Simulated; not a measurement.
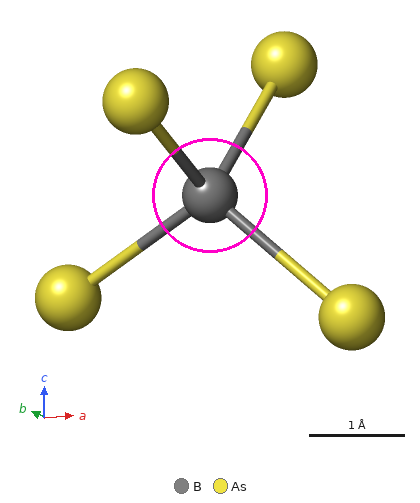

Perfect BAs. The picture is a ball-and-stick view of the atoms within 3.3 Å of one point, seen slightly off an axis.

Computed with an electronic-structure code, DFT, PBEsol, PAW, plane waves. (plane-wave cutoff 420 eV; k-point mesh 1 × 1 × 1; mesh shifted by (0.25, 0.25, 0.25); collinear spin) Fermi-Dirac smearing of 0.01 eV. A uniform background neutralises the charged cell. The axes drawn are those of the host's conventional cell.

A boron atom is taken out (a vacancy) at the ringed place, in charge state +1. The supercell has 64 sites, and the atoms are relaxed at the host's cell.

**Predict the relaxed surroundings of the defect.**

Around the empty B site the host had 4 As at 2.06 Å; after relaxation the nearest atoms are 4 As at 1.94 to 2.08 Å. Of the host's atoms, an arsenic atom moves furthest from its site, by 0.13 Å. The cell ends without a net magnetic moment.

The relaxed defect, seen from the same direction:

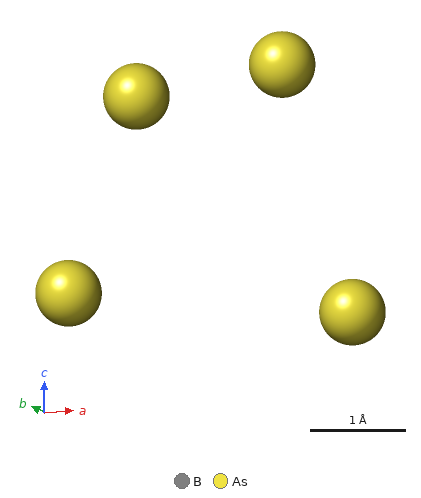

Limits of the set-up: the cell is charged, on a uniform background, and energies carry no finite-size correction.

Timing: the PBEsol relaxation behind this (63 atoms in its input) took 7.3 s (wall time) on one NVIDIA GB300 GPU, with 8 threads of Arm Neoverse V2. Command: `dft run in.yaml --threads 8 --pin off --max-ram 118750MiB --runs-dir r --events-out ev --progress --plain --backend cuda --devices 0,`. The machine was shared, and the program was a development build.
